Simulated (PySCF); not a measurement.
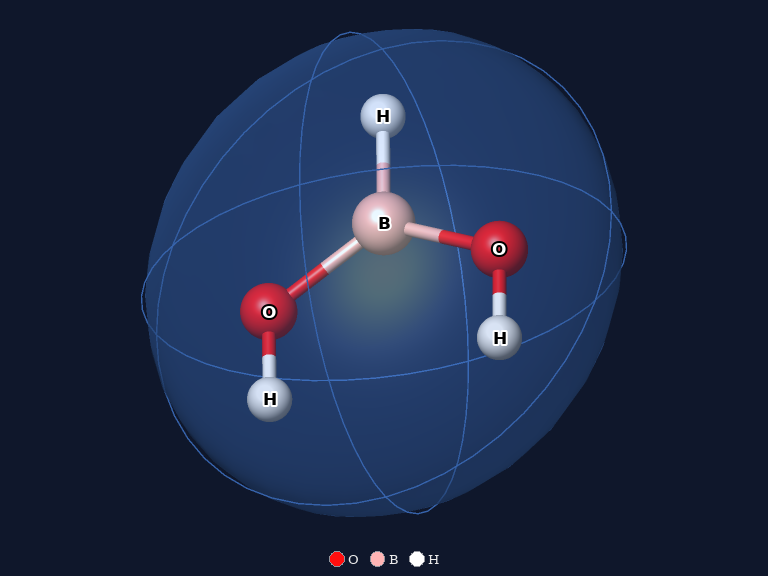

The ellipsoid shows the static dipole polarisability: its half-axes are proportional to the principal values. Computed geometry: GFN2-xTB optimisation. No frequency run is at hand to confirm it as a minimum. Computed with B3LYP/def2-SVPD (PySCF 2.14.0).

How large and how anisotropic is the polarisability?

Principal values 19.8, 26.8, 27.7 bohr³; mean 24.8 bohr³ (3.67 Å³); anisotropy 7.5 bohr³, so the longest axis is 1.40 times the shortest.

The geometry is semi-empirical. Around B such bond lengths and angles can be off by a tenth of an ångström or more and by several degrees, and values that hang on the shape move with them.

Timing: the TDDFT B3LYP/def2-SVPD run behind this (6 atoms in its input) took 2.5 s of wall time on one thread (processor not recorded).
